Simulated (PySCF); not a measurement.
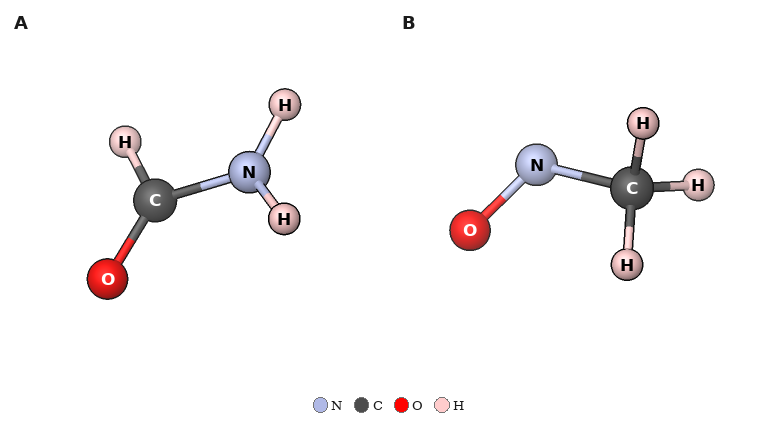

2 stationary structures of one formula. Geometries: PBE0-D3(BJ)/def2-SVP. Electronic energies: PBE0-D3(BJ)/def2-SVP (PySCF 2.14.0), without zero-point energy. No frequency run is at hand to confirm each as a minimum.

### Rank them by energy, lowest first.

A is lowest (Cs); B lies 2.882 eV above it. A is `NC=O`, B is `CN=O`.

Of two timed runs behind this (PBE0-D3(BJ)/def2-SVP geometry optimisation; inputs of 6 atoms), the shorter took 4.4 s of wall time and the longer 9.8 s, on one thread (processor not recorded).
